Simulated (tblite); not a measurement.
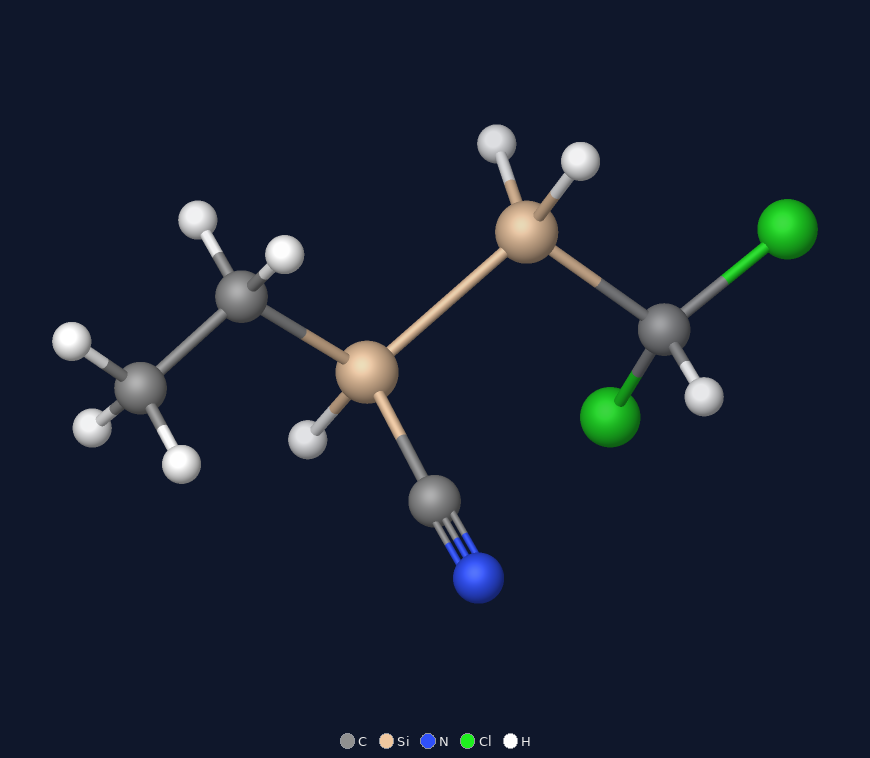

The geometry was computed by an optimisation with GFN2-xTB. A GFN2-xTB frequency run at this geometry shows a minimum.

Give the formula.

Answer. C4H9Cl2NSi2, 18 atoms: 4 carbon, 9 hydrogen, 2 chlorine, 1 nitrogen and 2 silicon.

Name some functional groups or characteristic bonds that it holds.

Answer. Among them: nitrile, C–Cl bond, Si–H bond.

What is its SMILES?

Answer. CC[Si@H](C#N)[SiH2]C(Cl)Cl

Count the bonded pairs by element.

Answer. 6 C–H, 3 C–Si, 3 Si–H, 2 C–Cl, 1 C–C, 1 C–N, 1 Si–Si.

Does it have rings?

Answer. It has no ring.

Run time: the GFN2-xTB harmonic vibrations run behind this (18 atoms in its input) took 0.89 s (wall time) on one thread of AMD EPYC 9R45, with a peak memory of 0.18 GiB. The host was shared, so the time is rough.
